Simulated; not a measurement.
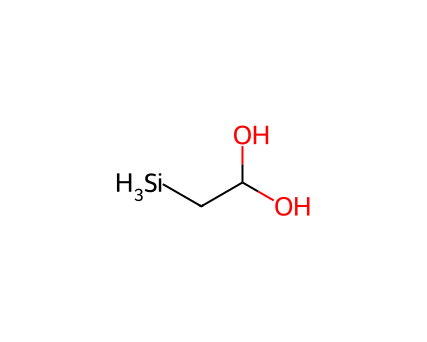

Source: calculation with the program.

**Give its SMILES.**

OC(O)C[SiH3]

**Give the formula, hydrogens included.**

C2H8O2Si.

**An optimisation with PBE-D4/def2-SVP gave a structure of which point group?**

C1. Other conformers may differ.

A run of the calculation behind this (13 atoms in its input) took 14 s on 4 threads of Arm Neoverse V1. The host was shared with other jobs. The program was a development build.
